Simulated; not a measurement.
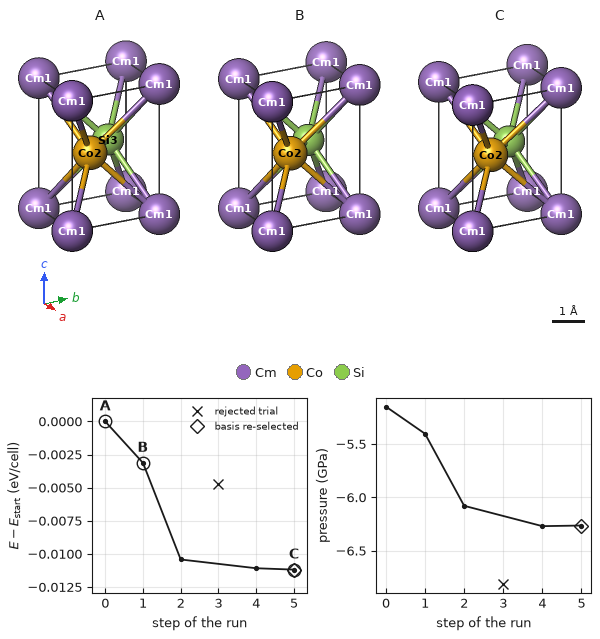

Frames of a relaxation of solid CmCoSi (built on the BaPtSb type) (coarse preliminary run), marked on the history of the run. A ball-and-stick model of the cell of the calculation, seen slightly off an axis.

Case: volume 18.731 Å^3/atom.

Level of theory: DFT PBEsol, scalar-relativistic, plane waves, PAW. Settings: plane-wave cutoff 420 eV; k-point mesh 6 × 6 × 4; occupations gaussian; smearing width 0.05 eV; collinear spin; cell relaxed at fixed volume; force threshold 0.04 eV/Å; at most 40 steps.

Describe the path.

Answer. The atoms keep their places relative to the cell (all moves are under 0.005 Å). The drawn cell changes at constant volume: a = b 3.934 → 3.993 Å (+1.5 %), c 4.192 → 4.069 Å (−2.9 %). Near-neighbour distances that change, for instance: Co2–Si3 2.271 → 2.305 Å, Cm1–Co2 3.091 → 3.075 Å, Cm1–Si3 3.091 → 3.075 Å. The space group stays P-6m2 (No. 187). The energy falls by 11.2 meV per cell of the calculation in 3 accepted moves (5 points after the start). All forces vanish by symmetry, so only the cell relaxes. Pressure: −5.15 GPa at the start and −6.26 GPa at the end. The line search rejected the trial step at point 3 of the run, counted from 0. The SCF was repeated once at an unchanged geometry on a basis and grid sized afresh for the cell, which shifted the energy by 0.1 meV per cell of the calculation at most. The program noted that the starting moments weren't kept. The run may lie on a higher electronic state than the lowest, so the end point isn't shown to be the ground-state structure. The run took roughly 110 core-seconds on a shared host. Energy changes below include the shifts from bases selected anew. From step 0 to 1: energy −3.1 meV per cell of the calculation. From step 1 to 5: energy −8.1 meV per cell of the calculation.

```
step  E − E(0), meV/atom  pressure, GPa                      note
   0                0.00          -5.15                          
   1               -1.04          -5.40                          
   2               -3.47          -6.08                          
   3               -1.56          -6.82                  rejected
   4               -3.69          -6.27                          
   5               -3.73          -6.26  same geometry, new basis
```

Limits of the set-up: the k-point mesh may be coarse for a cell with partly filled bands.
